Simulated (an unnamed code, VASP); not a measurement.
# CdF2 (CdF2 (111), 3 units): VASP beside the unnamed code

Wanted: the spread between two codes on one cell, functional and k mesh. The structure shown is the end of the VASP relaxation below.

Method: plane waves, with VASP 6.6.1 beside it; single point at PBE and band structure at PBE, in the unnamed code.

## 1. The starting structure

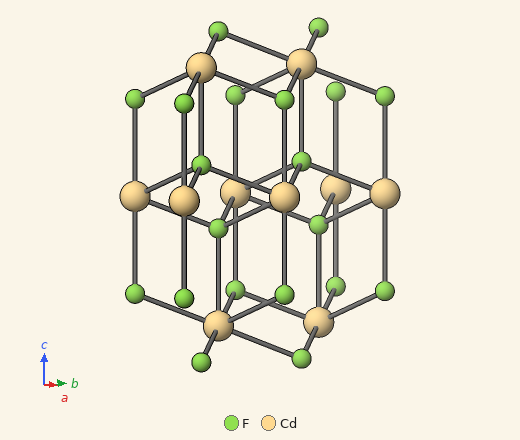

Start, viewed from the side, with the c axis up; fluorine green, cadmium orange. 1×2×1 cells are drawn. Some periodic images of atoms are drawn too.

The cell holds 9 atoms: 6 F and 3 Cd. Its edges and angles: a = 3.811 Å, b = 3.811 Å, c = 25.780 Å, α = 90.0°, β = 90.0°, γ = 120.0°. It derives from CdF2 (fluorite CdF2). Vacuum lies along c.

## 2. VASP: relaxation, PBE

This run makes the geometry at which the two programs are then compared.

Lines of VASP's logs that name or quote its potential files are left out.

Contents of INCAR:

```
SYSTEM = CdF2
PREC = Normal
ENCUT = 400
EDIFF = 1E-05
NELM = 120
ISMEAR = 0
SIGMA = 0.05
LREAL = .FALSE.
ALGO = Fast
GGA = PE
NBANDS = 48
LORBIT = 11
LWAVE = .FALSE.
LCHARG = .FALSE.
KPAR = 4
IBRION = 2
NSW = 40
ISIF = 2
EDIFFG = -0.03
POTIM = 0.4
MAXMIX = 40
IDIPOL = 3
LDIPOL = .TRUE.
DIPOL = 0.5 0.5 0.5
```

Contents of POSCAR:

```
CdF2
1.0
    3.8113055500      0.0000000000      0.0000000000
   -1.9056527800      3.3006874300      0.0000000000
    0.0000000000      0.0000000000     25.7797948773
F Cd
6 3
Direct
    0.6666666700      0.3333333300      0.3491106133
    0.0000000000      0.0000000000      0.4094663680
    0.3333333300      0.6666666700      0.4698221227
    0.6666666700      0.3333333300      0.5301778773
    0.0000000000      0.0000000000      0.5905336320
    0.3333333300      0.6666666700      0.6508893867
    0.3333333300      0.6666666700      0.3792884906
    0.0000000000      0.0000000000      0.5000000000
    0.6666666700      0.3333333300      0.6207115094
```

Contents of KPOINTS:

```
Automatic mesh
0
Gamma
12 12 1
0 0 0
```

PAW data sets: F and Cd (PBE family, release 64).

Started as:

```bash
$ mpirun -np 4 vasp_std
```

Numbers of over 12 decimals in the logs are rounded to 6 here.

Output:

```text
[banner, memory and clock lines left out]
running    4 mpi-ranks, on    1 nodes
 distrk:  each k-point on    1 cores,    4 groups
 distr:  one band on    1 cores,    1 groups

 POSCAR found type information on POSCAR F Cd
 POSCAR found :  2 types and       9 ions
 LDA part: xc-table for (Slater+PW92), standard interpolation
 POSCAR, INCAR and KPOINTS ok, starting setup
 FFT: planning ... GRIDC
 FFT: planning ... GRID_SOFT
 FFT: planning ... GRID
 WAVECAR not read
 entering main loop
       N       E                     dE             d eps       ncg     rms          rms(c)
DAV:   1     0.653902604603E+03    0.65390E+03   -0.34122E+04  2000   0.115E+03
DAV:   2     0.274253155053E+02   -0.62648E+03   -0.60416E+03  2248   0.350E+02
DAV:   3    -0.367431490550E+02   -0.64168E+02   -0.63693E+02  2088   0.115E+02
DAV:   4    -0.376627401294E+02   -0.91959E+00   -0.91903E+00  1944   0.151E+01
DAV:   5    -0.376735679806E+02   -0.10828E-01   -0.10827E-01  2144   0.146E+00    0.171E+01
RMM:   6    -0.324039269324E+02    0.52696E+01   -0.19219E+01  1824   0.180E+01    0.136E+01
RMM:   7    -0.323735276499E+02    0.30399E-01   -0.13348E+00  1824   0.497E+00    0.724E+00
RMM:   8    -0.322904174808E+02    0.83110E-01   -0.23333E-01  1824   0.257E+00    0.341E+00
RMM:   9    -0.322873502843E+02    0.30672E-02   -0.61443E-02  1824   0.161E+00    0.369E-01
RMM:  10    -0.322884890429E+02   -0.11388E-02   -0.25322E-02  1824   0.584E-01    0.388E-01
RMM:  11    -0.322893336174E+02   -0.84457E-03   -0.38452E-03  1824   0.350E-01    0.777E-02
RMM:  12    -0.322894710253E+02   -0.13741E-03   -0.97416E-04  1840   0.101E-01    0.462E-02
RMM:  13    -0.322895372388E+02   -0.66214E-04   -0.17411E-04  1783   0.585E-02    0.245E-02
RMM:  14    -0.322895880984E+02   -0.50860E-04   -0.49306E-05  1302   0.194E-02    0.125E-02
RMM:  15    -0.322897204462E+02   -0.13235E-03   -0.18234E-05  1170   0.196E-02    0.155E-02
RMM:  16    -0.322897306320E+02   -0.10186E-04   -0.47654E-06  1006   0.826E-03    0.812E-03
RMM:  17    -0.322897649097E+02   -0.34278E-04   -0.74806E-06  1084   0.131E-02    0.587E-03
RMM:  18    -0.322897718139E+02   -0.69042E-05   -0.18006E-06   968   0.629E-03
   1 F= -.32289772E+02 E0= -.32289772E+02  d E =-.322898E+02
[... from here on, the cycles between the ionic steps are left out ...]
   2 F= -.32299586E+02 E0= -.32299586E+02  d E =-.981453E-02
   3 F= -.32322070E+02 E0= -.32322070E+02  d E =-.322985E-01
   4 F= -.32339865E+02 E0= -.32339865E+02  d E =-.500927E-01
   5 F= -.32348748E+02 E0= -.32348748E+02  d E =-.888300E-02
   6 F= -.32368896E+02 E0= -.32368896E+02  d E =-.290316E-01
   7 F= -.32374616E+02 E0= -.32374616E+02  d E =-.347517E-01
   8 F= -.32377965E+02 E0= -.32377965E+02  d E =-.381009E-01
   9 F= -.32384788E+02 E0= -.32384788E+02  d E =-.682210E-02
  10 F= -.32395544E+02 E0= -.32395544E+02  d E =-.175790E-01
  11 F= -.32395952E+02 E0= -.32395952E+02  d E =-.179870E-01
  12 F= -.32395934E+02 E0= -.32395934E+02  d E =-.179682E-01
 curvature:  -2.89 expect dE=-0.123E-02 dE for cont linesearch -0.828E-04
 ZBRENT: accuracy reached
 trial: gam=-0.03969 g(F)=  0.426E-03 g(S)=  0.000E+00 ort = 0.571E-03 (trialstep = 0.175E+01)
 search vector abs. value=  0.398E-03
 bond charge predicted
       N       E                     dE             d eps       ncg     rms          rms(c)
DAV:   1    -0.323959534639E+02   -0.21770E-04   -0.43172E-01  1840   0.336E+00    0.102E-01
RMM:   2    -0.323961584632E+02   -0.20500E-03   -0.52590E-03  1824   0.379E-01    0.800E-02
RMM:   3    -0.323962204128E+02   -0.61950E-04   -0.50066E-04  1821   0.125E-01    0.407E-02
RMM:   4    -0.323962013228E+02    0.19090E-04   -0.85865E-05  1660   0.465E-02    0.215E-02
RMM:   5    -0.323962167501E+02   -0.15427E-04   -0.67036E-05  1494   0.366E-02    0.145E-02
RMM:   6    -0.323962196005E+02   -0.28504E-05   -0.61347E-06  1075   0.109E-02
  13 F= -.32396220E+02 E0= -.32396220E+02  d E =-.285995E-03
 trial-energy change:   -0.000286  1 .order   -0.000319   -0.000703    0.000065
 step:   1.5969(harm=  1.5969)  dis= 0.00349  next Energy=   -32.396255 (dE=-0.322E-03)
 reached required accuracy - stopping structural energy minimisation
```

Parts of OUTCAR (step 2):

```text
ion  position               nearest neighbor table
   1  0.667  0.333  0.349-   7 2.33   7 2.33   7 2.33
   2  0.000  0.000  0.409-   7 2.33   8 2.33   7 2.33   7 2.33
   3  0.333  0.667  0.470-   8 2.33   7 2.33   8 2.33   8 2.33
   4  0.667  0.333  0.530-   8 2.33   9 2.33   8 2.33   8 2.33
   5  0.000  0.000  0.591-   9 2.33   8 2.33   9 2.33   9 2.33
   6  0.333  0.667  0.651-   9 2.33   9 2.33   9 2.33
   7  0.333  0.667  0.379-   1 2.33   1 2.33   2 2.33   3 2.33   2 2.33   2 2.33   1 2.33
   8  0.000  0.000  0.500-   3 2.33   4 2.33   2 2.33   5 2.33   4 2.33   3 2.33   4 2.33   3 2.33

  LATTYP: Found a hexagonal cell.
 ALAT       =     3.8113055500
 C/A-ratio  =     6.7640325708

 Subroutine GETGRP returns: Found 12 space group operations
 (whereof 12 operations were pure point group operations)

The static configuration has the point symmetry D_3d.

 Found     19 irreducible k-points:

   k-points           NKPTS =     19   k-points in BZ     NKDIM =     19   number of bands    NBANDS=     48

   dimension x,y,z NGX =    20 NGY =   20 NGZ =  126
   dimension x,y,z NGXF=    40 NGYF=   40 NGZF=  252

   ENCUT  =  400.0 eV  29.40 Ry    5.42 a.u.   6.22  6.22 42.04*2*pi/ulx,y,z

   NELECT =      78.0000    total number of electrons

 k-points in reciprocal lattice and weights: Automatic mesh
   0.00000000  0.00000000  0.00000000       0.007
   0.08333333 -0.00000000  0.00000000       0.042
   0.16666667 -0.00000000  0.00000000       0.042
   0.25000000  0.00000000  0.00000000       0.042
   0.33333333 -0.00000000  0.00000000       0.042
   0.41666667 -0.00000000  0.00000000       0.042
   0.50000000  0.00000000  0.00000000       0.021
   0.08333333  0.08333333  0.00000000       0.042
   0.16666667  0.08333333  0.00000000       0.083
[...]
0.33333333  0.25000000  0.00000000       0.083
   0.33333333  0.33333333  0.00000000       0.014

 dipolmoment           0.000000      0.000000     -0.000000 electrons x Angstroem

 average (electrostatic) potential at core
       1 -82.0199       2 -82.4047       3 -82.3931       4 -82.3931       5 -82.4047
       6 -82.0199       7 -43.7827       8 -43.6247       9 -43.7827

 E-fermi :  -5.6327

 k-point     1 :       0.0000    0.0000    0.0000
  band No.  band energies     occupation
    ...
     35      -6.2389      2.00000
     36      -6.1113      2.00000
     37      -6.1110      2.00000
     38      -6.1024      2.00000
     39      -6.1022      2.00000
     40      -2.7066      0.00000
     41      -1.9269      0.00000
     42      -0.5066      0.00000
     43       1.8809      0.00000
     44       2.1068      0.00000
    ...

 k-point     2 :       0.0833   -0.0000    0.0000
  band No.  band energies     occupation
    ...
     35      -6.2312      2.00000
     36      -6.1351      2.00000
     37      -6.1231      2.00000
     38      -6.0982      2.00000
     39      -6.0884      2.00000
     40      -2.4910      0.00000
     41      -1.7692      0.00000
     42      -0.4030      0.00000
     43       1.9743      0.00000
     44       2.1931      0.00000
    ...

 k-point     3 :       0.1667   -0.0000    0.0000
  band No.  band energies     occupation
    ...
     35      -6.2128      2.00000
     36      -6.1917      2.00000
     37      -6.1554      2.00000
     38      -6.0666      2.00000
     39      -6.0484      2.00000
     40      -1.9278      0.00000
     41      -1.3359      0.00000
     42      -0.1071      0.00000
     43       2.2474      0.00000
     44       2.4464      0.00000
    ...

  Total       -9.0818627     -9.0818627     -7.1003055      0.0000000      0.0000000     -0.0000000
  in kB      -44.8670887    -44.8670888    -35.0776097      0.0000001      0.0000000     -0.0000000
  external PRESSURE =     -41.6039291 kB  Pullay stress =       0.0000000 kB

  energy-cutoff  :      400.00
  volume of cell :      324.31
      direct lattice vectors                 reciprocal lattice vectors
     3.811305550  0.000000000  0.000000000     0.262377284  0.151483596  0.000000000
    -1.905652780  3.300687430  0.000000000     0.000000000  0.302967191  0.000000000
     0.000000000  0.000000000 25.779794877     0.000000000  0.000000000  0.038790068

 POSITION                                       TOTAL-FORCE (eV/Angst)
 -----------------------------------------------------------------------------------
      1.90565      1.10023      8.78180         0.000000      0.000000     -0.002129
      0.00000      0.00000     10.45026        -0.000000      0.000000     -0.011444
     -0.00000      2.20046     12.06344        -0.000000      0.000000      0.004032
      1.90565      1.10023     13.71635         0.000000     -0.000000     -0.004032
      1.90565      3.30069     15.32953         0.000000     -0.000000      0.011444
     -0.00000      2.20046     16.99799        -0.000000      0.000000      0.002129
     -0.00000      2.20046      9.62479        -0.000000      0.000000      0.005308
      3.81131      0.00000     12.88990        -0.000000      0.000000      0.000000
      1.90565      1.10023     16.15500        -0.000000      0.000000     -0.005308
 -----------------------------------------------------------------------------------
    total drift:                               -0.000000      0.000000     -0.000000

  FREE ENERGIE OF THE ION-ELECTRON SYSTEM (eV)
  ---------------------------------------------------
  free  energy   TOTEN  =       -32.3962196005 eV

  energy  without entropy=      -32.3962196005  energy(sigma->0) =      -32.39621960

 reached required accuracy - stopping structural energy minimisation

 vacuum level on the upper side and lower side of the slab         2.407         2.407

 total charge
# of ion       s       p       d       tot
------------------------------------------
    1        1.772   4.327   0.000   6.099
    2        1.775   4.348   0.000   6.123
    3        1.774   4.351   0.000   6.125
    4        1.774   4.351   0.000   6.125
    5        1.775   4.348   0.000   6.123
    6        1.772   4.327   0.000   6.099
    7        0.227   0.169   9.665  10.061
    8        0.224   0.178   9.677  10.079
    9        0.227   0.169   9.665  10.061
--------------------------------------------------
tot         11.320  26.568  29.006  66.894

[... 3 further parts left out ...]
```

CONTCAR:

```
CdF2
   1.00000000000000
     3.8113055500000002    0.0000000000000000    0.0000000000000000
    -1.9056527800000000    3.3006874300000000    0.0000000000000000
     0.0000000000000000    0.0000000000000000   25.7797948772999987
  F               Cd
     6     3
Direct
     0.6666666699999979    0.3333333300000021    0.3406467426582334
     0.0000000000000000    0.0000000000000000    0.4053663451614680
     0.3333333300000021    0.6666666699999979    0.4679418212734832
     0.6666666699999979    0.3333333300000021    0.5320581787265167
     1.0000000000000000    1.0000000000000000    0.5946336548385319
     0.3333333300000021    0.6666666699999979    0.6593532573417666
     0.3333333300000021    0.6666666699999979    0.3733463824226554
     1.0000000000000000    0.0000000000000000    0.5000000000000000
     0.6666666699999979    0.3333333300000021    0.6266536175773447
```

## 3. The unnamed code: single point, PBE

The unnamed code runs on its default PAW (the set named soft_2) files.

The same cell, functional, mesh and smearing now go to the unnamed code, which takes its cutoff from its data sets.

Contents of input.yaml:

```yaml
crystal:
  lattice:
    - [3.81130555, 0.0, 0.0]
    - [-1.90565278, 3.30068743, 0.0]
    - [0.0, 0.0, 25.77979488]
  atoms:
    - { symbol: F, position: [0.66666667, 0.33333333, 0.34064674] }
    - { symbol: F, position: [0.0, 0.0, 0.40536635] }
    - { symbol: F, position: [0.33333333, 0.66666667, 0.46794182] }
    - { symbol: F, position: [0.66666667, 0.33333333, 0.53205818] }
    - { symbol: F, position: [0.0, 0.0, 0.59463365] }
    - { symbol: F, position: [0.33333333, 0.66666667, 0.65935326] }
    - { symbol: Cd, position: [0.33333333, 0.66666667, 0.37334638] }
    - { symbol: Cd, position: [0.0, 0.0, 0.5] }
    - { symbol: Cd, position: [0.66666667, 0.33333333, 0.62665362] }
hamiltonian:
  xc: pbe
  pseudopotentials: { kind: paw }
kpoints:
  mp_grid: { grid: [12, 12, 1] }
scf:
  occupations: { method: gaussian, width: 0.05 }
  n_extra_bands: 6
efield:
  axis: 3
  dipole_correction: true
  ramp_width: 0.04
output:
  forces: true
  eigenvalues: true
```

Started as:

```bash
$ dft run input.yaml --threads 4 --pin off --max-ram 9216MiB --backend cpu --events-out ev --progress --plain --runs-dir out
```

Output:

```text
scf.n_extra_bands = 6 over 51 filled bands (N_el = 102.0): the run solves 57 bands
Engine: dft, aarch64-unknown-linux-gnu
Pseudopotentials: kind: paw
Pseudopotential: F, paw, valence charge 7, recommended cutoff 420 eV (normal), F.paw
Pseudopotential: Cd, paw, valence charge 20, recommended cutoff 420 eV (normal), Cd.paw
Functional definition: PBE
  parameter kappa = 0.804
  parameter beta = 0.066725
  exchange = pbe_x(kappa = kappa, mu = beta*pi^2/3)
  correlation = pbe_c(beta = beta)
Crystal: 9 atoms, lattice volume = 324.308 Å³
Basis set: ecut = 420 eV, 6339 PW (Γ), exchange–correlation on 54×54×360 points (8 copies of the dense FFT grid, shifted against one another)
Bands: 57, of which v1, the nominal top of the filled ones, is band 51 counted from 1 (50 counted from 0)
Symmetry: 6 space group operations
k-points: 19 of 144 (time reversal used)
Non-local potential: F, projectors of the file, l = 0: 2, l = 1: 2, l = 2: 1
Non-local potential: Cd, projectors of the file, l = 0: 3, l = 1: 2, l = 2: 2, l = 3: 1
PAW form: soft (Blöchl's): semilocal exchange-correlation on the pseudo side does not see the compensation charge
PAW one-centre angular grid: F, 110 points (default); XC on 64 Gauss nodes
PAW one-centre angular grid: Cd, 590 points (default); XC on 64 Gauss nodes
Initial density: superposition of atomic densities (neutral atoms: chi_scale 0, normalization atom), corrected by the library's trained network
Initial wavefunctions: pseudopotential atomic-orbital guess
Functional: x = pbe(κ = 0.804, μ = 0.219515), c = pbe(β = 0.066725)
SCF iter   1: F=—  HF=-29616.085920 eV  |F-HF|=—  |Δ(HF+E_count)|=         —  Δρ=7.44e-4  dr2=2.15e-3  ethr=1.77e-3  p=0.000 e·Å  D=5.31e-15 V/Å  ΔV_dip=-0.00 eV  dr2_dipole=5.65e-9  V_vac-E_F(+/−)=6.62/6.62 eV  ⟨swp⟩=7.4  Hψ=4448  notcnv=0
efield: sawtooth ramp at fractional position 0.9800 (placed from the atoms, in the widest stretch of the axis that holds none; the zero of the levels goes with the place), width 0.0400; the density the first Hamiltonian is built on has a dipole p = 0.000 e·Å; the dipole correction subtracts the counter field D = 5.31e-15 V/Å, which shifts the + side's vacuum level by -0.00 eV against the − side's; the planar-averaged density in the ramp window peaks in size at 2.3e-6 e/Å³
preconditioner: auto → Resta (q_TF=auto, 2.250 Å⁻¹)  ε∞=2.9  [insulator: Δε(μ)=3.172 eV  Ē_g=13.151 eV  σ=0.050 eV  W_gap=1.00  n_scr=72 (ndim 8)  ℏωp=18.2 eV  f_vac=0.620  D(μ)=0.00/eV (n_scr^D=0)  ε∞_Penn≈2.9  vacuum switching on, ρ_ref=1.3e-2 e/Å³]
SCF iter   2: F=—  HF=-29616.085059 eV  |F-HF|=—  |Δ(HF+E_count)|=   8.60e-4  Δρ=5.25e-4  dr2=7.00e-4  ethr=2.10e-6  p=-0.000 e·Å  D=-1.42e-5 V/Å  ΔV_dip=0.00 eV  dr2_dipole=1.63e-9  V_vac-E_F(+/−)=6.70/6.70 eV  ⟨swp⟩=3.1  Hψ=2681  notcnv=0  defer=16
SCF iter   3: F=—  HF=-29616.085257 eV  |F-HF|=—  |Δ(HF+E_count)|=   1.98e-4  Δρ=2.32e-4  dr2=1.89e-4  ethr=6.87e-7  p=-0.000 e·Å  D=-6.48e-6 V/Å  ΔV_dip=0.00 eV  dr2_dipole=3.04e-10  V_vac-E_F(+/−)=6.75/6.75 eV  ⟨swp⟩=2.0  Hψ=1779  notcnv=0  defer=16
SCF iter   4: F=—  HF=-29616.085506 eV  |F-HF|=—  |Δ(HF+E_count)|=   2.49e-4  Δρ=6.01e-5  dr2=9.14e-6  ethr=1.85e-7  p=0.000 e·Å  D=1.93e-6 V/Å  ΔV_dip=-0.00 eV  dr2_dipole=4.28e-11  V_vac-E_F(+/−)=6.80/6.80 eV  ⟨swp⟩=2.6  Hψ=1492  notcnv=0  defer=16
SCF iter   5: F=—  HF=-29616.085344 eV  |F-HF|=—  |Δ(HF+E_count)|=   1.62e-4  Δρ=3.56e-5  dr2=2.68e-6  ethr=8.96e-9  p=-0.000 e·Å  D=-5.36e-7 V/Å  ΔV_dip=0.00 eV  dr2_dipole=3.99e-12  V_vac-E_F(+/−)=6.80/6.80 eV  ⟨swp⟩=2.0  Hψ=1817  notcnv=0  defer=21
SCF iter   6: F=—  HF=-29616.085344 eV  |F-HF|=—  |Δ(HF+E_count)|=   3.96e-8  Δρ=1.02e-5  dr2=2.78e-7  ethr=2.62e-9  p=-0.000 e·Å  D=-1.97e-7 V/Å  ΔV_dip=0.00 eV  dr2_dipole=6.24e-14  V_vac-E_F(+/−)=6.80/6.80 eV  ⟨swp⟩=2.0  Hψ=1802  notcnv=0  defer=21
SCF iter   7: F=-29616.085345 eV  HF=-29616.085345 eV  |F-HF|=1.49e-8  |Δ(HF+E_count)|=   1.36e-6  Δρ=4.60e-6  dr2=5.49e-8  ethr=9.80e-11  p=-0.000 e·Å  D=-4.88e-7 V/Å  ΔV_dip=0.00 eV  dr2_dipole=2.44e-12  V_vac-E_F(+/−)=6.80/6.80 eV  ⟨swp⟩=12.2  Hψ=4925  notcnv=0
SCF 1 converged in 7 iterations: F = -29616.085345 eV  dr2 = 5.49e-8
  greatest PAW one-centre occupation: 1.000 electrons in one spin orbital (limit 2), on the Cd atom at site 7 (counted from 0), in its partial waves of l = 1
SCF converged after 7 iterations
Free energy (F): -29616.085345 eV
Harris-Foulkes:  -29616.085345 eV  (|F-HF|=1.49e-8)
Internal energy: -29616.085345 eV  (E = F + TS)
E sigma→0 (E₀):  -29616.085345 eV
Fermi energy:    -1.456585 eV
Dipole field:    D = 0.000001 V/Å  (p = 0.000002 e·Å, saw-weighted, corrected)
Work function:   Φ+ = 6.8032 eV   Φ− = 6.8034 eV
Levels:          The Fermi level and band energies are counted from a zero that moves with the ramp; work functions are not
--- Per-component energies (eV) ---
  E_band       = -2400.835684
  E_kinetic    = 2748.125921
  E_local      = -141228.598412  (includes V_loc(G=0)·N_el)
  E_nonlocal   = 551.180462
  E_hartree    = 69415.619649
  E_xc         = -1003.379473
  E_vxc        = -1270.798936  (∫ρ·V_xc dr)
  E_paw        = -13462.142705  (= ΣΔE_a)
  E_vpaw       = -2031.998613  (= ΣTr[D̂ρ^β])
  E_aug_tail   = 0.012311  (compensation charges beyond the density's cutoff)
  E_efield     = 0.000000  (sawtooth field / dipole correction)
  E_vefield    = 0.000000  (∫n·V_field dr)
  E_ewald      = 53363.096903
  E_smearing   = -0.000000  (= −TS)
  E_closure    = 0.000000  (closes the sum)
  Σ components = -29616.085345   (vs F -29616.085345, Δ=0.00e0)
--- Forces (eV/Å), atoms counted from 1 ---
  atom   1  F     -0.00000000    -0.00000000     0.02198760
  atom   2  F      0.00000000     0.00000000    -0.01488563
  atom   3  F     -0.00000000    -0.00000000     0.00773218
  atom   4  F      0.00000000     0.00000000    -0.00773674
  atom   5  F     -0.00000000    -0.00000000     0.01488124
  atom   6  F      0.00000000     0.00000000    -0.02198901
  atom   7  Cd    -0.00000000    -0.00000000     0.02912062
  atom   8  Cd     0.00000000     0.00000000     0.00000442
  atom   9  Cd     0.00000000     0.00000000    -0.02911472
  max |Σ_I F_I| component: 4.01e-8 eV/Å
--- Band table (eV; the first three rows and the last of 19) ---
  k-point 0: bands = [... 47 lower, -3.2835, -3.2835, -3.2774, -3.2774, 0.1297, 0.9107, 2.3252, 4.7172, ... 2 higher]
  k-point 1: bands = [... 47 lower, -3.3114, -3.2987, -3.2726, -3.2641, 0.3438, 1.0670, 2.4280, 4.8105, ... 2 higher]
  k-point 2: bands = [... 47 lower, -3.3703, -3.3332, -3.2413, -3.2244, 0.9063, 1.4993, 2.7224, 5.0832, ... 2 higher]
  k-point 18: bands = [... 47 lower, -3.3065, -3.1752, -3.1624, -3.1624, 4.0100, 4.0100, 4.4604, 7.1635, ... 2 higher]
```

Run time: 9.5 s. Hardware: 4 threads of Arm Neoverse V1, shared host; peak memory 0.84 GiB.

## 4. Comparison

Known differences besides the PAW data sets themselves: the data sets hold 102 valence electrons in the unnamed code (default PAW (the set named soft_2) files) and 78 in VASP; the cutoff is 420 eV in the unnamed code and 400 eV in VASP (PREC = Normal); VASP leaves aspherical gradient terms in its spheres out (LASPH is not set), the unnamed code keeps them. Total energies have different zeros and are not compared.

Both answers:

```tsv
quantity	unnamed code	VASP	difference
gap on the k mesh (eV)	3.173	3.163	+0.010
```

At this near-relaxed geometry the largest component of a force difference is 24 meV/Å.

(Continued in part 2 of 2.)

[Lines on the potential files, build, host, timing and source positions are cut from VASP's logs without a mark.]

[Logs are printed without paths, hosts, clocks, repeated set-up lines and the standing remarks that a program may print on its own settings, such as how far it seeks lower states.]

[Hosts, paths, dates, database ids (printed as entryN), source tags and the programs' standing remarks are cut or masked in the printed files.]
